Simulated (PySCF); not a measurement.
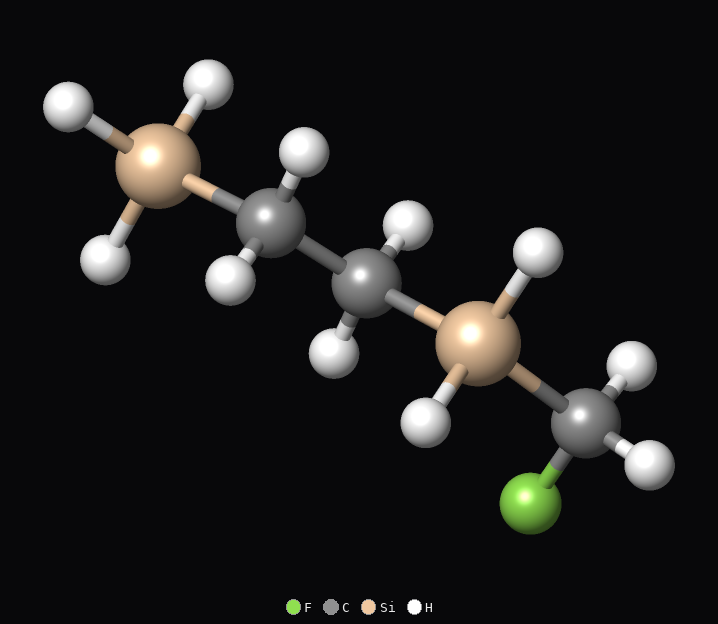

(Drawn from a calculation with PySCF.)

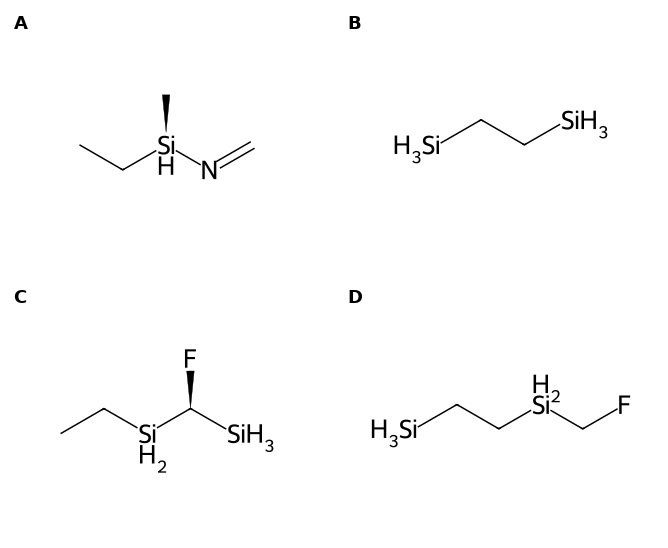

### Which structural formula matches the 3D model?

D, `FC[SiH2]CC[SiH3]`.

Run times: 4 timed runs behind this (inputs of 14 to 17 atoms) took 30 to 98 s of wall time each, on one thread (processor not recorded).
